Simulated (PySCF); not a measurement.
# SiN₂H₅ (charge +1): single-point calculation

The run: single-point calculation of SiN₂H₅, charge +1. Method and program: RPA (PBE)/def2-SVPD, RKS (PySCF 2.14.0).

The geometry is that of the parent species in another charge or spin state. The geometry comes from this level: PBE0-D4/def2-TZVP.

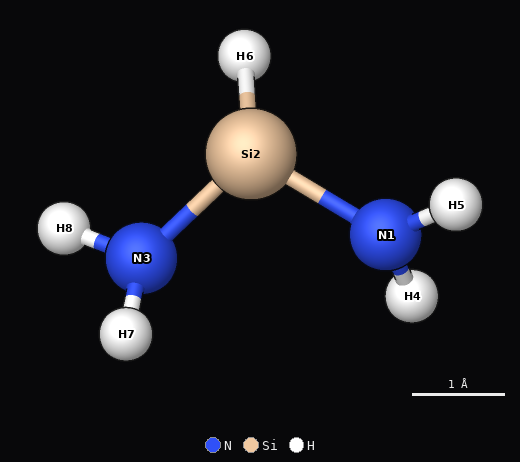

Fig. 1: The input geometry (ball-and-stick view, seen at a tilt; atoms are numbered from 1 in the order of the input).

Input (input.py):
```python
from pyscf import gto, dft
from pyscf.gw.rpa import RPA

system = gto.M(
    atom=[
    ('N', (-1.027000, 0.622100, -0.768300)),
    ('Si', (0.527700, 0.579900, -0.050700)),
    ('N', (0.789500, -1.052600, 0.425100)),
    ('H', (-1.817900, 0.144500, -0.364600)),
    ('H', (-1.296600, 1.349400, -1.406800)),
    ('H', (0.716400, 1.354100, 1.225100)),
    ('H', (0.730800, -1.794000, -0.255200)),
    ('H', (1.468900, -1.260500, 1.139500)),
],
    verbose=3,
    basis='def2-svpd',
    spin=0,
    max_memory=1860,
    charge=1,
)

ks = dft.RKS(system)
ks.xc = 'pbe'
ks.conv_tol = 1e-10
ks.grids.level = 5
ks.kernel()
if not ks.converged:
    ks = ks.newton().run(ks.mo_coeff, ks.mo_occ)

rpa = RPA(ks, frozen=7)
rpa.kernel()
e_exx = ks.to_hf().energy_tot(ks.make_rdm1())
etot = e_exx + rpa.e_corr
print('Final energy', etot)
```

Machine: 1 thread of Intel Xeon @ 2.70GHz, 189 GiB of memory available, shared host.

Run as:
```bash
OMP_NUM_THREADS=1 python input.py
```

The program's output:
```
converged SCF energy = -401.298201741428
E(RPA) = -400.809527672649  E_corr = -0.751463091328389  E_hf = -400.058064581321
Final energy -401.0465134999111
```

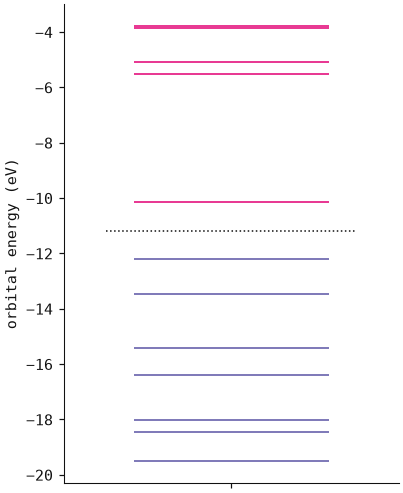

Fig. 2: Orbital energies near the frontier (SCF reference); the dotted line parts filled from empty levels, and levels within 0.02 eV of each other stand side by side. Highest filled −12.21 eV, lowest empty −10.14 eV, 2.07 eV apart.

Summary:

- outcome: converged
- total energy: −401.046513 hartree
- SCF energy: −401.298202 hartree
- correlation energy: −0.751463 hartree
- basis functions: 104
- HOMO of the SCF reference: −12.21 eV
- LUMO of the SCF reference: −10.14 eV
- wall time: 23 s
- peak memory: 0.53 GiB

The record of the run, not the program, notes: dipole of an ion depends on the origin.
